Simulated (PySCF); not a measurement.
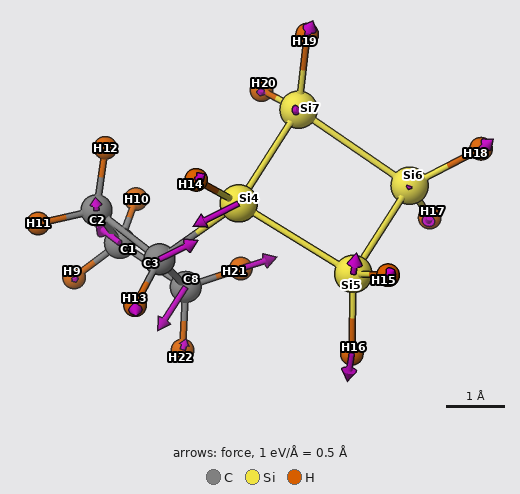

Starting geometry of C$_{4}$H$_{14}$Si$_{4}$ with the computed forces as purple arrows. The picture is a ball-and-stick view, seen at a tilt.

The start comes from GFN2-xTB. Its atoms were then displaced at random by about 0.01 Å.

Theory: PySCF 2.14.0, density-fitted response routines, PBE0-D3(BJ)/def2-SVP geometry optimisation, gas phase. 

Q: What follows when this structure is relaxed?

A: It isn't relaxed: the largest force vector, on C8, is 1.88 eV/Å. The final displacements have little in common with the starting forces (cosine between the two patterns 0.02). The energy falls by 0.392 eV in 25 geometry steps. The atom that moves furthest after the best rigid fit is H17 (0.89 Å). Largest moves by element: H 0.89 Å, Si 0.32 Å, C 0.28 Å. Near-neighbour distances that change, for instance: C3–Si4 1.958 → 1.891 Å, Si5–H16 1.442 → 1.497 Å, C8–H21 1.064 → 1.103 Å, Si6–H18 1.464 → 1.496 Å. Among the angles between lasting bonds that change: C3–Si4–H14 101.7° → 111.4°, Si6–Si7–H19 115.4° → 109.2°, H17–Si6–H18 102.8° → 108.9°. Among other motions, torsion angles change about Si6–Si7 by about 20°, C1–C8 by about 20°, C2–C3 by about 20°.

The PBE0-D3(BJ)/def2-SVP geometry optimisation behind this (22 atoms in its input) took 10 min of wall time on one thread of Arm Neoverse V1, with a peak memory of 0.91 GiB. The host was shared with other jobs, which can slow a run.
